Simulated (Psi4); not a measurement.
**Interaction calculation, with input and output: CHAlS2 (part 1 of 2)**

The run: interaction calculation of CHAlS2. Method and program: BLYP/def2-SVPD, RKS (Psi4 1.11).

The geometry comes from this level: GFN2-xTB.

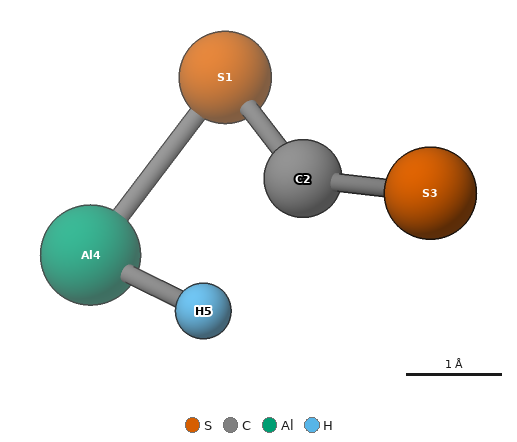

*The structure (ball-and-stick view, seen at a tilt; atoms are numbered from 1 in the order of the input). Sticks mark near contacts.*

Bond lengths as drawn: Al–H 1.62 Å, Al–S 2.35 Å and C–S 1.58 to 1.64 Å.

Input (chals2.py):
```python
import psi4

psi4.set_memory('1600 MB')
psi4.set_num_threads(1)
psi4.core.set_output_file('chals2.out', False)

mol = psi4.geometry("""
0 1
S      0.976730    -0.828300     0.850560
C     -0.301210    -0.549860    -0.130630
S     -1.483450    -1.293900    -0.872350
--
0 1
Al     1.057080     1.494430     0.527320
H     -0.249150     1.177630    -0.374910
symmetry c1
no_reorient
no_com
""")

result = psi4.energy("blyp/def2-SVPD", bsse_type=['cp', 'nocp'], molecule=mol)
print('E =', round(result, 9))
```

Hardware: 1 thread of Intel Xeon @ 2.60GHz (Ice Lake), 24 GiB of memory available, shared host.

Run as:
```bash
python chals2.py
```

Log:
```
Psi4 1.11 release

   => Loading Basis Set <=

    Name: DEF2-SVPD
    Role: ORBITAL
    Keyword: BASIS

         ---------------------------------------------------------
                                   SCF
                              RKS Reference
                        1 Threads,   1525 MiB Core
         ---------------------------------------------------------

  ==> Geometry <==

    Molecular point group: c1
    Full point group: C1

    Geometry (in Bohr), charge = 0, multiplicity = 1:

       Center              X                  Y                   Z               Mass
    ------------   -----------------  -----------------  -----------------  -----------------
         S            1.845752198518    -1.565260149717     1.607325453269    31.972071174400
         C           -0.569204406249    -1.039084807344    -0.246854923769    12.000000000000
         S           -2.803314220810    -2.445116633730    -1.648502585543    31.972071174400

  Running in c1 symmetry.

  Rotational constants: A =      0.26924  B =      0.10149  C =      0.07371 [cm^-1]
  Rotational constants: A =   8071.74903  B =   3042.73069  C =   2209.74440 [MHz]
  Nuclear repulsion =  107.761864791257167

  Charge       = 0
  Multiplicity = 1
  Electrons    = 38
  Nalpha       = 19
  Nbeta        = 19

  ==> Algorithm <==

  SCF Algorithm Type is DF.
  DIIS enabled.
  MOM disabled.
  Fractional occupation disabled.
  Guess Type is SAD.
  Energy threshold   = 1.00e-06
  Density threshold  = 1.00e-06
  Integral threshold = 1.00e-12

  ==> Primary Basis <==

  Basis Set: DEF2-SVPD
    Blend: DEF2-SVPD
    Number of shells: 30
    Number of basis functions: 74
    Number of Cartesian functions: 80
    Spherical Harmonics?: true
    Max angular momentum: 2

  ==> DFT Potential <==

   => LibXC <=

    Version 7.1.2

   => Composite Functional: BLYP <=

    BLYP GGA Exchange-Correlation Functional

    Deriv               =              1
    GGA                 =           TRUE
    Meta                =          FALSE

    Exchange Hybrid     =          FALSE
    MP2 Hybrid          =          FALSE

   => Exchange Functionals <=

    1.0000     XC_GGA_X_B88

   => Correlation Functionals <=

    1.0000     XC_GGA_C_LYP

   => LibXC Density Thresholds  <==

    XC_GGA_C_LYP:  1.00E-14
    XC_GGA_X_B88:  1.00E-15

   => Molecular Quadrature <=

    Radial Scheme          =       TREUTLER
    Pruning Scheme         =           NONE
    Nuclear Scheme         =       TREUTLER

    Blocking Scheme        =         OCTREE
    BS radius alpha        =              1
    Pruning alpha          =              1
    Radial Points          =             75
    Spherical Points       =            302
    Total Points           =          65646
    Total Blocks           =            571
    Max Points             =            255
    Max Functions          =             73
    Weights Tolerance      =       1.00E-15

   => Loading Basis Set <=

    Name: (DEF2-SVPD AUX)
    Role: JKFIT
    Keyword: DF_BASIS_SCF

  ==> Integral Setup <==

  DFHelper Memory: AOs need 0.015 GiB; user supplied 0.994 GiB.
  SCF_SUBTYPE=INCORE selected. In-core MEM_DF algorithm will be used.
  Using in-core AOs.

  ==> MemDFJK: Density-Fitted J/K Matrices <==

    J tasked:                   Yes
    K tasked:                    No
    wK tasked:                   No
    Memory [MiB]:              1017
    Algorithm:                 Core
    Schwarz Cutoff:           1E-12
    Mask sparsity (%):       0.9861
    Fitting Condition:        1E-10

   => Auxiliary Basis Set <=

  Basis Set: (DEF2-SVPD AUX)
    Blend: DEF2-UNIVERSAL-JKFIT
    Number of shells: 101
    Number of basis functions: 331
    Number of Cartesian functions: 399
    Spherical Harmonics?: true
    Max angular momentum: 4

  Cached 100.0% of DFT collocation blocks in 0.124 [GiB].

  Minimum eigenvalue in the overlap matrix is 7.7055283338E-04.
  Reciprocal condition number of the overlap matrix is 1.2892747095E-04.
    Using symmetric orthogonalization.

  ==> Pre-Iterations <==

  SCF Guess: Superposition of Atomic Densities via on-the-fly atomic UHF (no occupation information).

   -------------------------
    Irrep   Nso     Nmo
   -------------------------
     A         74      74
   -------------------------
    Total      74      74
   -------------------------

  ==> Iterations <==

                           Total Energy        Delta E     RMS |[F,P]|

   @DF-RKS iter SAD:  -834.02089874777175   -8.34021e+02   0.00000e+00
   @DF-RKS iter   1:  -834.01569008731269    5.20866e-03   7.49729e-03 DIIS/ADIIS
   @DF-RKS iter   2:  -833.23770740343969    7.77983e-01   1.53557e-02 DIIS/ADIIS
   @DF-RKS iter   3:  -834.14728086437685   -9.09573e-01   3.72320e-03 DIIS/ADIIS
   @DF-RKS iter   4:  -834.17512453427048   -2.78437e-02   1.96818e-03 DIIS/ADIIS
   @DF-RKS iter   5:  -834.15868580548556    1.64387e-02   2.75955e-03 DIIS/ADIIS
   @DF-RKS iter   6:  -834.19209760200681   -3.34118e-02   2.38344e-04 DIIS/ADIIS
   @DF-RKS iter   7:  -834.19227188689342   -1.74285e-04   6.12464e-05 DIIS
   @DF-RKS iter   8:  -834.19228492089087   -1.30340e-05   1.67944e-05 DIIS
   @DF-RKS iter   9:  -834.19228604143984   -1.12055e-06   3.56612e-06 DIIS
   @DF-RKS iter  10:  -834.19228608351966   -4.20798e-08   4.55800e-07 DIIS
  Energy and wave function converged.

  ==> Post-Iterations <==

   Electrons on quadrature grid:
      Ntotal   =   37.9999992285 ; deviation = -7.715e-07

    Orbital Energies [Eh]
    ---------------------

    Doubly Occupied:

       1A    -88.146305     2A    -88.141721     3A    -10.041876
       4A     -7.720539     5A     -7.714323     6A     -5.756110
       7A     -5.750693     8A     -5.750292     9A     -5.749795
      10A     -5.743898    11A     -5.743427    12A     -0.775070
      13A     -0.684785    14A     -0.461974    15A     -0.384083
      16A     -0.344045    17A     -0.342121    18A     -0.242925
      19A     -0.235978

    Virtual:

      20A     -0.147805    21A     -0.110505    22A      0.003861
      23A      0.003981    24A      0.021809    25A      0.043485
      26A      0.049557    27A      0.059108    28A      0.072510
      29A      0.094580    30A      0.098059    31A      0.111404
      32A      0.121556    33A      0.139170    34A      0.163690
      35A      0.174104    36A      0.185383    37A      0.197979
      38A      0.208975    39A      0.235078    40A      0.244414
      41A      0.311392    42A      0.326637    43A      0.331960
      44A      0.354018    45A      0.365733    46A      0.404158
      47A      0.454820    48A      0.545739    49A      0.590990
      50A      0.633042    51A      0.682469    52A      0.692837
      53A      0.708119    54A      0.723591    55A      0.731194
      56A      0.732707    57A      0.734531    58A      0.755414
      59A      0.759694    60A      0.801214    61A      0.875768
      62A      0.892824    63A      0.943056    64A      0.968366
      65A      1.022789    66A      1.052991    67A      1.150543
      68A      1.255670    69A      1.308664    70A      1.723559
      71A      1.738313    72A      1.830627    73A      2.128981
      74A      2.359876

    Final Occupation by Irrep:
              A
    DOCC [    19 ]
    NA   [    19 ]
    NB   [    19 ]

  @DF-RKS Final Energy:  -834.19228608351966

   => Energetics <=

    Nuclear Repulsion Energy =            107.7618647912571674
    One-Electron Energy =               -1364.0721711240898912
    Two-Electron Energy =                 478.7586321124669553
    DFT Exchange-Correlation Energy =     -56.6406118631540707
    Empirical Dispersion Energy =           0.0000000000000000
    VV10 Nonlocal Energy =                  0.0000000000000000
    Total Energy =                       -834.1922860835196616

Computation Completed

Properties will be evaluated at   0.000000,   0.000000,   0.000000 [a0]

Properties computed using the SCF density matrix

 Multipole Moments:

 ------------------------------------------------------------------------------------
     Multipole            Electronic (a.u.)      Nuclear  (a.u.)        Total (a.u.)
 ------------------------------------------------------------------------------------

 L = 1.  Multiply by 2.5417464519 to convert [e a0] to [Debye]
 Dipole X            :         18.6561562          -18.7362188           -0.0800626
 Dipole Y            :         70.1902038          -70.4005374           -0.2103335
 Dipole Z            :          2.1162403           -2.1399637           -0.0237234
 Magnitude           :                                                    0.2263029

 ------------------------------------------------------------------------------------

	total time  =          2 seconds =       0.03 minutes

    Psi4 run time: 0:00:02.01

    -----------------------------------------------------------------------
                               Psi4 1.11 release

    h
    h
    h

    -----------------------------------------------------------------------

    Memory:     1.5 GiB
    Threads:    1
                ecpint, einsums, f̶o̶r̶t̶e̶, gauxc, gcp, g̶d̶m̶a̶, geometric, g̶p̶u̶_̶d̶f̶c̶c̶,
                i̶n̶t̶e̶g̶r̶a̶t̶o̶r̶x̶x̶, i̶p̶i̶, libefp, m̶d̶i̶, m̶p̶2̶d̶, m̶r̶c̶c̶, ooo,
                o̶p̶e̶n̶f̶e̶r̶m̶i̶o̶n̶p̶s̶i̶4̶, pcmsolver, p̶s̶i̶4̶f̶o̶c̶k̶c̶i̶, p̶s̶i̶x̶a̶s̶,
                p̶y̶e̶i̶n̶s̶u̶m̶s̶, r̶e̶s̶p̶, s̶i̶m̶i̶n̶t̶, s̶n̶s̶m̶p̶2̶,
                v̶2̶r̶d̶m̶_̶c̶a̶s̶s̶c̶f̶

  ==> Geometry <==

    Molecular point group: c1
    Full point group: C1

    Geometry (in Bohr), charge = 0, multiplicity = 1:

       Center              X                  Y                   Z               Mass
    ------------   -----------------  -----------------  -----------------  -----------------
         AL           1.997591692699     2.824063413668     0.996490380476    26.981538530000
         H           -0.470825264158     2.225398177123    -0.708477221695     1.007825032230

  Running in c1 symmetry.

  Rotational constants: A =     14.94583  B =      0.17134  C =      0.16940 [cm^-1]
  Rotational constants: A = 448064.80297  B =   5136.76297  C =   5078.54089 [MHz]
  Nuclear repulsion =    4.249546864873812

  Charge       = 0
  Multiplicity = 1
  Electrons    = 14
  Nalpha       = 7
  Nbeta        = 7

  ==> Primary Basis <==

  Basis Set: DEF2-SVPD
    Blend: DEF2-SVPD
    Number of shells: 14
    Number of basis functions: 32
    Number of Cartesian functions: 34
    Spherical Harmonics?: true
    Max angular momentum: 2

   => Molecular Quadrature <=

    Radial Scheme          =       TREUTLER
    Pruning Scheme         =           NONE
    Nuclear Scheme         =       TREUTLER

    Blocking Scheme        =         OCTREE
    BS radius alpha        =              1
    Pruning alpha          =              1
    Radial Points          =             75
    Spherical Points       =            302
    Total Points           =          44055
    Total Blocks           =            389
    Max Points             =            255
    Max Functions          =             32
    Weights Tolerance      =       1.00E-15

  ==> Integral Setup <==

  DFHelper Memory: AOs need 0.001 GiB; user supplied 1.078 GiB.
  SCF_SUBTYPE=INCORE selected. In-core MEM_DF algorithm will be used.
  Using in-core AOs.

  ==> MemDFJK: Density-Fitted J/K Matrices <==

    J tasked:                   Yes
    K tasked:                    No
    wK tasked:                   No
    Memory [MiB]:              1104
    Algorithm:                 Core
    Schwarz Cutoff:           1E-12
    Mask sparsity (%):       0.0000
    Fitting Condition:        1E-10

   => Auxiliary Basis Set <=

  Basis Set: (DEF2-SVPD AUX)
    Blend: DEF2-UNIVERSAL-JKFIT
    Number of shells: 44
    Number of basis functions: 146
    Number of Cartesian functions: 175
    Spherical Harmonics?: true
    Max angular momentum: 4

  Cached 100.0% of DFT collocation blocks in 0.039 [GiB].

  Minimum eigenvalue in the overlap matrix is 7.8166018105E-03.
  Reciprocal condition number of the overlap matrix is 2.0701787338E-03.
    Using symmetric orthogonalization.

  ==> Pre-Iterations <==

  SCF Guess: Superposition of Atomic Densities via on-the-fly atomic UHF (no occupation information).

   -------------------------
    Irrep   Nso     Nmo
   -------------------------
     A         32      32
   -------------------------
    Total      32      32
   -------------------------

  ==> Iterations <==

                           Total Energy        Delta E     RMS |[F,P]|

   @DF-RKS iter SAD:  -242.58690865960085   -2.42587e+02   0.00000e+00
   @DF-RKS iter   1:  -242.86433005552851   -2.77421e-01   5.54341e-03 DIIS/ADIIS
   @DF-RKS iter   2:  -242.88122058149506   -1.68905e-02   3.67231e-03 DIIS/ADIIS
   @DF-RKS iter   3:  -242.89839660320683   -1.71760e-02   5.92549e-04 DIIS/ADIIS
   @DF-RKS iter   4:  -242.89891336694444   -5.16764e-04   9.07026e-05 DIIS
   @DF-RKS iter   5:  -242.89892227448098   -8.90754e-06   1.23446e-05 DIIS
   @DF-RKS iter   6:  -242.89892246267522   -1.88194e-07   5.19896e-07 DIIS
  Energy and wave function converged.

  ==> Post-Iterations <==

   Electrons on quadrature grid:
      Ntotal   =   13.9999999341 ; deviation = -6.593e-08

    Final Occupation by Irrep:
              A
    DOCC [     7 ]
    NA   [     7 ]
    NB   [     7 ]

  @DF-RKS Final Energy:  -242.89892246267522

   => Energetics <=

    Nuclear Repulsion Energy =              4.2495468648738122
    One-Electron Energy =                -345.6924349876636597
    Two-Electron Energy =                 117.4861677248275384
    DFT Exchange-Correlation Energy =     -18.9422020647129195
    Empirical Dispersion Energy =           0.0000000000000000
    VV10 Nonlocal Energy =                  0.0000000000000000
    Total Energy =                       -242.8989224626752161

Computation Completed

Properties will be evaluated at   0.000000,   0.000000,   0.000000 [a0]

Properties computed using the SCF density matrix

 Multipole Moments:

 ------------------------------------------------------------------------------------
     Multipole            Electronic (a.u.)      Nuclear  (a.u.)        Total (a.u.)
 ------------------------------------------------------------------------------------

 L = 1.  Multiply by 2.5417464519 to convert [e a0] to [Debye]
 Dipole X            :        -25.4768220           25.4978667            0.0210448
 Dipole Y            :        -38.9331186           38.9382226            0.0051040
 Dipole Z            :        -12.2313618           12.2458977            0.0145359
 Magnitude           :                                                    0.0260811

 ------------------------------------------------------------------------------------

	total time  =          0 seconds =       0.00 minutes

    Psi4 run time: 0:00:00.55

    -----------------------------------------------------------------------
                               Psi4 1.11 release

    h
    h
    h

    -----------------------------------------------------------------------
```

Cost: the Psi4 run behind this (5 atoms in its input) needed 15 s on one thread of Intel Xeon at 2.6 GHz (Ice Lake). The machine was shared, so the time is rough.
